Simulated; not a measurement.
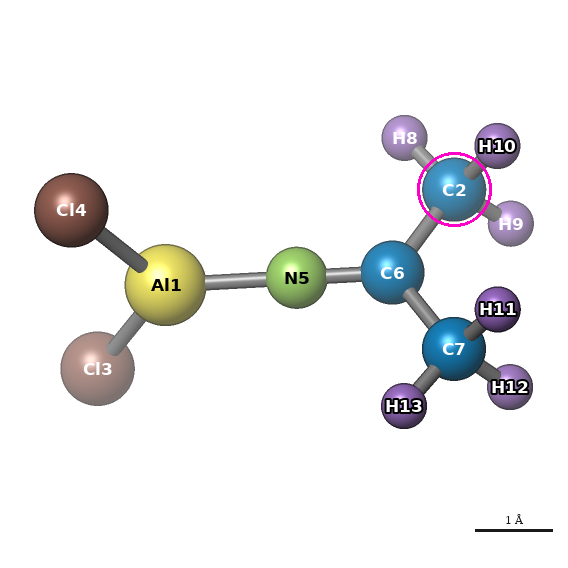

Orthographic view. Atoms fade into the background with distance from the viewer. Computed geometry: PBE0-D4/def2-TZVP optimisation.

Q: Name the neighbours of the circled atom.

A: The circled atom is C2; it is bonded to C6, H8, H9, H10.

Q: What is the shortest path along bonds from the circled atom to H13?

A: C2–C6–C7–H13, 3 bonds; through space the two are 3.47 Å apart.

Q: Of Al1 and Cl4, which is nearer the viewer?

A: Cl4; the bond to Al1 points away from the viewer, so it looks shorter than its 2.08 Å.

Timing: the PBE0-D4/def2-TZVP run behind this (13 atoms in its input) took 52 s on one NVIDIA H100 GPU, with 4 threads of AMD EPYC 7R13. The host and GPU were shared, so the time is rough. The program was a development build.
